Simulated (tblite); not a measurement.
Single-point calculation, with input and output: In2SbAs

The run: single-point calculation of In2SbAs (I-42d, 8 atoms in the cell). Method and program: GFN2-xTB tight binding on a periodic cluster of cells at the zone centre (tblite 0.8.0).

The structure was built on a prototype by a generator; it need not be a known phase. The run did not end well. The geometry comes from this level: r2SCAN (a point of a series of volumes). It belongs to a series of runs on one base structure; here: volume -12%.

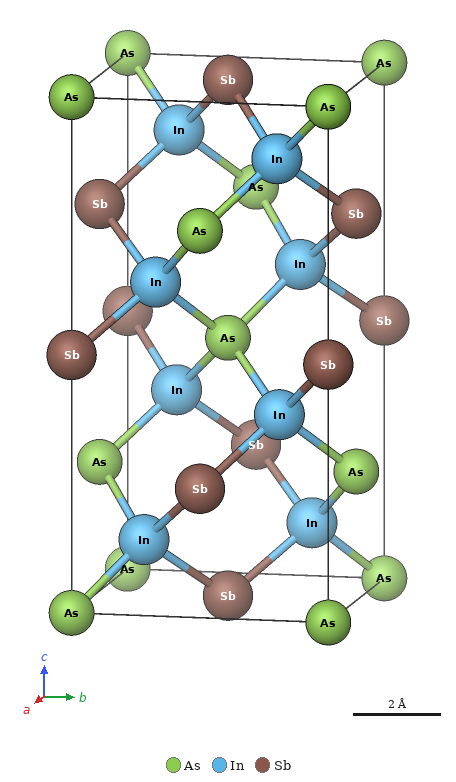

Fig. 1: The structure (ball-and-stick view of the cell 2 times as large as that of the calculation, set on its symmetry axes, seen slightly off an axis). An atom can appear more than once, as a periodic image. Near neighbours in the periodic cell (some may lie outside the picture): As has 4 In at 2.55 Å; In has 2 As at 2.55 Å and 2 Sb at 2.71 Å; Sb has 4 In at 2.71 Å.

**Outcome**

```csv
quantity,value
outcome,not converged
space group (tolerance 0.01 Å),I-42d (122)
hardware,"1 thread of Arm Neoverse V2, 24 GiB of memory available, shared host"
wall time,20 s
peak memory,0.14 GiB
```

**What went wrong**

The run did not converge. Its last values are not results.

**Input**
```python
import json
from ase import Atoms
from ase.build import make_supercell
from ase.units import Bohr, GPa, Hartree
from tblite.interface import Calculator

atoms = Atoms(['As', 'In', 'As', 'In', 'Sb', 'In', 'Sb', 'In'],
              cell=[[-3.036844, 3.036844, 6.05178418], [3.036844, -3.036844, 6.05178418], [3.036844, 3.036844, -6.05178418]],
              scaled_positions=[[0.0, 0.0, 0.0], [0.625, 0.647602992, 0.522602992], [0.25, 0.75, 0.5], [0.897602992, 0.375, 0.022602992], [0.5, 0.5, 0.0], [0.125, 0.102397008, 0.477397008], [0.75, 0.25, 0.5], [0.352397008, 0.875, -0.022602992]],
              pbc=True)
cluster = make_supercell(atoms, [[0, 2, 2], [2, 0, 2], [1, 1, 0]])
calc = Calculator('GFN2-xTB', cluster.numbers, cluster.positions / Bohr, lattice=cluster.cell[:] / Bohr, periodic=cluster.pbc)
calc.set('temperature', 0.02 / Hartree)
calc.set('max-iter', 150)
res = calc.singlepoint()
levels = res.get('orbital-energies') * Hartree
nv = round(res.get('orbital-occupations').sum() / 2)
cells = len(cluster) // len(atoms)
out = {'energy_per_cell': res.get('energy') * Hartree / cells, 'homo': levels[nv - 1], 'lumo': levels[nv],
       'stress': (-res.get('virial') * Hartree / cluster.get_volume() / GPa).tolist(), 'charges': res.get('charges')[:len(atoms)].tolist(), 'electrons': 2 * nv / cells}
json.dump(out, open('results.json', 'w'))
for key, value in out.items():
    print(key, value)
```

Command:
```bash
python run.py
```

**The program's output**
```
------------------------------------------------------------
  cycle        total energy    energy error   density error
------------------------------------------------------------
      1     -109.4436904670  -1.1004354E+02   2.9776210E-01
      2     -95.94956653577   1.3494124E+01   8.9859957E-01
      3     -112.7898519316  -1.6840285E+01   2.0386821E-01
      4     -113.7982950963  -1.0084432E+00   1.4425328E-01
      5     -112.2463635720   1.5519315E+00   3.3861025E-01
      6     -112.2061297686   4.0233803E-02   3.4052416E-01
      7     -112.2810355907  -7.4905822E-02   3.2045001E-01
      8     -113.6374034029  -1.3563678E+00   1.3063756E-01
      9     -113.7733962634  -1.3599286E-01   9.8925670E-02
     10     -113.8063521448  -3.2955881E-02   8.7163205E-02
     11     -113.8264880885  -2.0135944E-02   7.5969312E-02
     12     -113.9131173377  -8.6629249E-02   7.5326222E-02
     13     -113.9953424922  -8.2225154E-02   1.0986326E-01
     14     -113.9494552368   4.5887255E-02   1.0844826E-01
     15     -113.9498918314  -4.3659460E-04   1.0872390E-01
     16     -113.8128381931   1.3705364E-01   6.9966413E-02
     17     -113.8253485336  -1.2510340E-02   5.1870648E-02
     18     -113.8737959049  -4.8447371E-02   4.4754870E-02
     19     -113.8816548685  -7.8589636E-03   4.4029253E-02
     20     -113.8738716581   7.7832104E-03   4.1696951E-02
     21     -113.8670844779   6.7871802E-03   3.8606346E-02
     22     -113.8641442843   2.9401937E-03   3.6181437E-02
     23     -113.8573572021   6.7870821E-03   3.2016098E-02
     24     -113.8549994926   2.3577095E-03   3.1346471E-02
     25     -113.8570993114  -2.0998188E-03   3.1922920E-02
     26     -113.8580663091  -9.6699773E-04   3.2331446E-02
     27     -113.8530260450   5.0402641E-03   3.3035926E-02
     28     -113.8427814497   1.0244595E-02   3.5657629E-02
     29     -113.8383912390   4.3902107E-03   3.7042430E-02
     30     -113.8399271947  -1.5359557E-03   3.6466308E-02
     31     -113.8402346010  -3.0740626E-04   3.5932267E-02
     32     -113.8393920558   8.4254517E-04   3.6273483E-02
     33     -113.8390143985   3.7765729E-04   3.6435867E-02
     34     -113.8390455680  -3.1169501E-05   3.6423209E-02
     35     -113.8394832689  -4.3770090E-04   3.6375644E-02
     36     -113.8480247169  -8.5414480E-03   3.4752567E-02
     37     -113.8497405578  -1.7158409E-03   3.4597073E-02
     38     -113.8497376563   2.9014613E-06   3.4311879E-02
     39     -113.8494480155   2.8964082E-04   3.4053812E-02
     40     -113.8497523240  -3.0430844E-04   3.4072143E-02
     41     -113.8517570295  -2.0047055E-03   3.3209896E-02
     42     -113.8479838456   3.7731839E-03   3.3002865E-02
     43     -113.8448466641   3.1371815E-03   3.3967413E-02
     44     -113.8452627906  -4.1612650E-04   3.3716756E-02
     45     -113.8451543893   1.0840126E-04   3.3283779E-02
     46     -113.8391336909   6.0206984E-03   3.5638128E-02
     47     -113.8411139562  -1.9802653E-03   3.4915332E-02
     48     -113.8581580187  -1.7044062E-02   3.0233579E-02
     49     -113.8635826214  -5.4246027E-03   2.9937532E-02
     50     -113.8660647885  -2.4821672E-03   3.0161723E-02
     51     -113.8637222957   2.3424928E-03   3.0090057E-02
     52     -113.8609388851   2.7834106E-03   3.0049208E-02
     53     -113.8610520597  -1.1317465E-04   3.0053856E-02
     54     -113.8720672974  -1.1015238E-02   3.4076333E-02
     55     -113.8773424303  -5.2751329E-03   3.7676690E-02
     56     -113.8770628220   2.7960830E-04   3.8077539E-02
     57     -113.8747778957   2.2849263E-03   3.7037730E-02
     58     -113.8632439125   1.1533983E-02   3.2508711E-02
     59     -113.8457852703   1.7458642E-02   3.2975165E-02
     60     -113.8385031661   7.2821042E-03   3.5262948E-02
     61     -113.8462249301  -7.7217640E-03   3.1478226E-02
     62     -113.8424976567   3.7272734E-03   3.0903335E-02
     63     -113.8277487692   1.4748888E-02   3.7233545E-02
     64     -113.8470235763  -1.9274807E-02   2.8623441E-02
     65     -113.8753143167  -2.8290740E-02   3.0070576E-02
     66     -113.8779943162  -2.6799996E-03   3.1307681E-02
     67     -113.8773878668   6.0644943E-04   3.0816085E-02
     68     -113.8791103706  -1.7225038E-03   3.1446963E-02
     69     -113.8906736092  -1.1563239E-02   3.7970944E-02
     70     -113.8952112038  -4.5375947E-03   4.0796341E-02
     71     -113.8938977084   1.3134955E-03   3.9878480E-02
     72     -113.8929652209   9.3248745E-04   3.8990076E-02
     73     -113.8936424379  -6.7721697E-04   3.9104137E-02
     74     -113.8956709488  -2.0285110E-03   4.0356507E-02
     75     -113.8953811234   2.8982547E-04   4.0174237E-02
     76     -113.8944470240   9.3409938E-04   3.9583223E-02
     77     -113.8942110243   2.3599972E-04   3.9432726E-02
     78     -113.8878879399   6.3230844E-03   3.5598710E-02
     79     -113.8793345017   8.5534382E-03   3.0972534E-02
     80     -113.8755517502   3.7827515E-03   2.9145535E-02
     81     -113.8755465599   5.1902740E-06   2.9142933E-02
     82     -113.8757683946  -2.2183469E-04   2.9369326E-02
     83     -113.8643118072   1.1456587E-02   2.5346022E-02
     84     -113.8503105323   1.4001275E-02   2.6234439E-02
     85     -113.8489005849   1.4099474E-03   2.6634745E-02
     86     -113.8510586673  -2.1580824E-03   2.5986080E-02
     87     -113.8473967809   3.6618865E-03   2.7039084E-02
     88     -113.8381448915   9.2518893E-03   3.0655529E-02
     89     -113.8344831131   3.6617784E-03   3.2312987E-02
     90     -113.8346705024  -1.8738932E-04   3.2214188E-02
     91     -113.8357245766  -1.0540741E-03   3.1755120E-02
     92     -113.8388589075  -3.1343309E-03   3.0398737E-02
     93     -113.8390532632  -1.9435569E-04   3.0316570E-02
     94     -113.8393221574  -2.6889424E-04   3.0193330E-02
     95     -113.8407772751  -1.4551177E-03   2.9557921E-02
     96     -113.8426730288  -1.8957536E-03   2.8814008E-02
     97     -113.8442276223  -1.5545935E-03   2.8268683E-02
     98     -113.8441981241   2.9498201E-05   2.8263563E-02
     99     -113.8480693854  -3.8712613E-03   2.7034105E-02
    100     -113.8500221530  -1.9527676E-03   2.6564372E-02
    101     -113.8513785089  -1.3563559E-03   2.6193145E-02
    102     -113.8509600627   4.1844620E-04   2.6299172E-02
    103     -113.8521817092  -1.2216464E-03   2.6004203E-02
    104     -113.8556500075  -3.4682983E-03   2.5490418E-02
    105     -113.8536642167   1.9857908E-03   2.5780735E-02
    106     -113.8533439152   3.2030157E-04   2.5771410E-02
    107     -113.8542543320  -9.1041680E-04   2.5585631E-02
    108     -113.8576944789  -3.4401470E-03   2.4994781E-02
    109     -113.8594649067  -1.7704278E-03   2.4845824E-02
    110     -113.8608116460  -1.3467393E-03   2.4899066E-02
    111     -113.8618475061  -1.0358600E-03   2.4989402E-02
    112     -113.8618013830   4.6123029E-05   2.4996613E-02
    113     -113.8615010835   3.0029953E-04   2.4976260E-02
    114     -113.8613242248   1.7685868E-04   2.4964425E-02
    115     -113.8640692909  -2.7450661E-03   2.5251085E-02
    116     -113.8666275386  -2.5582477E-03   2.5779059E-02
    117     -113.8679282121  -1.3006735E-03   2.6182693E-02
    118     -113.8679852450  -5.7032905E-05   2.6204185E-02
    119     -113.8678791839   1.0606110E-04   2.6178953E-02
    120     -113.8702578612  -2.3786773E-03   2.7004537E-02
    121     -113.8753691998  -5.1113386E-03   2.9250335E-02
    122     -113.8769381598  -1.5689599E-03   3.0038086E-02
    123     -113.8738597262   3.0784335E-03   2.8555605E-02
    124     -113.8707962108   3.0635155E-03   2.7319032E-02
    125     -113.8691695357   1.6266750E-03   2.6708605E-02
    126     -113.8702852164  -1.1156807E-03   2.7089477E-02
    127     -113.8647529924   5.5322240E-03   2.5524360E-02
    128     -113.8548087587   9.9442337E-03   2.5315748E-02
    129     -113.8475802820   7.2284768E-03   2.6980964E-02
    130     -113.8455258796   2.0544024E-03   2.7680041E-02
    131     -113.8441324258   1.3934538E-03   2.8126715E-02
    132     -113.8436714409   4.6098483E-04   2.8318181E-02
    133     -113.8439981922  -3.2675129E-04   2.8190037E-02
    134     -113.8441065033  -1.0831108E-04   2.8151032E-02
    135     -113.8442552879  -1.4878455E-04   2.8084550E-02
    136     -113.8439553414   2.9994644E-04   2.8193323E-02
    137     -113.8438922377   6.3103725E-05   2.8217541E-02
    138     -113.8443658162  -4.7357855E-04   2.8053223E-02
    139     -113.8456273126  -1.2614964E-03   2.7572756E-02
    140     -113.8475852767  -1.9579641E-03   2.6872840E-02
    141     -113.8488183418  -1.2330651E-03   2.6495410E-02
    142     -113.8487642282   5.4113648E-05   2.6511051E-02
    143     -113.8507210268  -1.9567986E-03   2.5934544E-02
    144     -113.8545680011  -3.8469743E-03   2.5090984E-02
    145     -113.8583549409  -3.7869398E-03   2.4758979E-02
    146     -113.8589591743  -6.0423334E-04   2.4760658E-02
    147     -113.8592307803  -2.7160600E-04   2.4700326E-02
    148     -113.8630213877  -3.7906074E-03   2.4945391E-02
    149     -113.8647416576  -1.7202699E-03   2.5247010E-02
    150     -113.8625025779   2.2390797E-03   2.4876902E-02
------------------------------------------------------------

 total:                                  18.865 sec
tblite.exceptions.TBLiteRuntimeError: SCF not converged in 150 cycles
```
